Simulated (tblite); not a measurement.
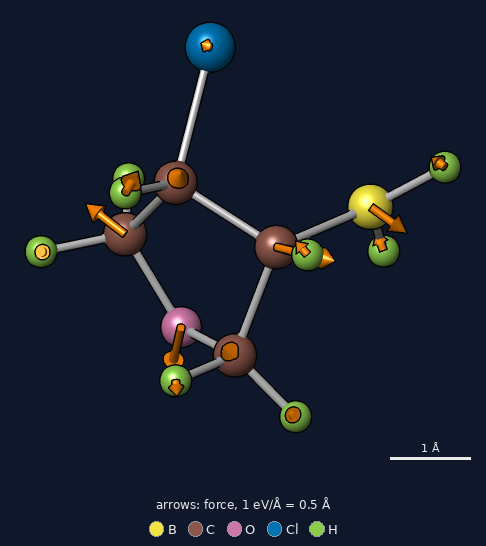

Starting geometry of C4H8BClO with the computed forces as orange arrows. Style: ball-and-stick. Shown face on.

These are results of tblite 0.8.0, GFN2-xTB geometry optimisation, gas phase, not measurements. 

**What follows when this structure is relaxed?**

It isn't relaxed: the largest force vector, on a C atom, is 2.16 eV/Å. The final displacements have little in common with the starting forces (cosine between the two patterns 0.10). The largest move after the best rigid fit is that of the Cl atom, 1.24 Å. By element the largest moves are Cl 1.24 Å, H 0.91 Å, B 0.35 Å, C 0.32 Å, O 0.25 Å. Some distances before and after: B–Cl 2.884 → 2.051 Å, B–C 1.583 → 1.631 Å, C–H 1.117 → 1.088 Å, C–O 1.389 → 1.418 Å. New bonds form: B–Cl (2.88 → 2.05 Å). Among the angles between lasting bonds that change: B–C–C 114.3° → 96.9°, C–C–Cl 108.7° → 100.0°, O–C–H 115.7° → 107.4°. Among other motions, torsion angles change about C–C by about 40°, C–C by about 40°, C–C by about 25°. Over 95 geometry steps the energy falls by 17.5 kcal/mol.

Cost: the GFN2-xTB geometry optimisation behind this (15 atoms in its input) took 1 s of wall time on one thread of Arm Neoverse N1, with a peak memory of 0.18 GiB. The host was shared with other jobs, which can slow a run.
